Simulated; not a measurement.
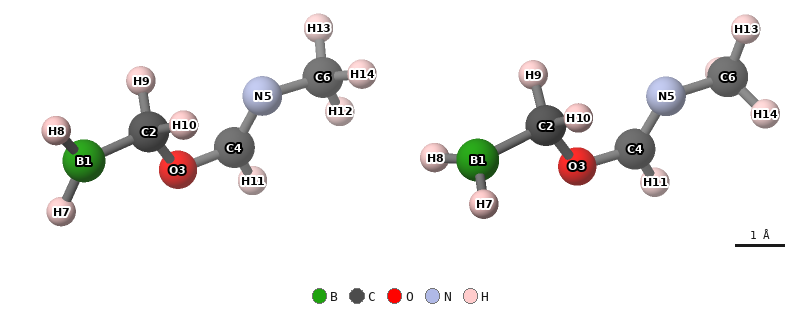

Two geometries of C3H8BNO, drawn at one scale. One is the start of a relaxation, the other its converged end. The picture is a ball-and-stick view, seen at a tilt.

Method: RKS PBE0-D4/def2-SVP. Set-up: no spin polarisation; force threshold 0.02 eV/Å; at most 50 steps.

Which geometry has the lower energy?

Answer. The left one is the relaxed one. The run was meant to prepare an end point of a later path (hydrogen shift) calculation, from a guessed geometry; whether the relaxed structure still is that end point isn't judged here. The largest move after the best rigid fit is that of H8, 1.64 Å. By element the largest moves are H 1.64 Å, C 0.18 Å, B 0.17 Å, O 0.16 Å, N 0.10 Å. Near-neighbour distances that change, for instance: B1–C2 1.650 → 1.549 Å, B1–H8 1.136 → 1.209 Å, B1–H7 1.156 → 1.207 Å, C2–H9 1.154 → 1.109 Å. Among the angles between lasting bonds that change: N5–C4–H11 116.7° → 125.5°, C4–N5–C6 125.8° → 118.5°, C2–B1–H7 116.3° → 122.6°. Among other motions, groups turn about N5–C6 by about 60°. Over 25 accepted moves (30 points after the start) the energy falls by 1.154 eV. Largest force component: 2.7 eV/Å at the start, 0.017 eV/Å at the end. The line search rejected the trial steps at points 3, 15, 17, 19, 27 of the run, counted from 0. The forces were under the threshold at step 20 (counted from 0), but the run went on from there.

The PBE0-D4/def2-SVP relaxation behind this (14 atoms in its input) took 1.8 min on 2 threads of Intel Xeon Platinum 8488C (Sapphire Rapids), with a peak memory of 0.32 GiB. Command: `dft run input.yaml --threads 2 --pin off --max-ram 3072MiB --backend cpu --events-out ev --progress --plain --runs-dir out`. The host was shared, and the program was a development build.
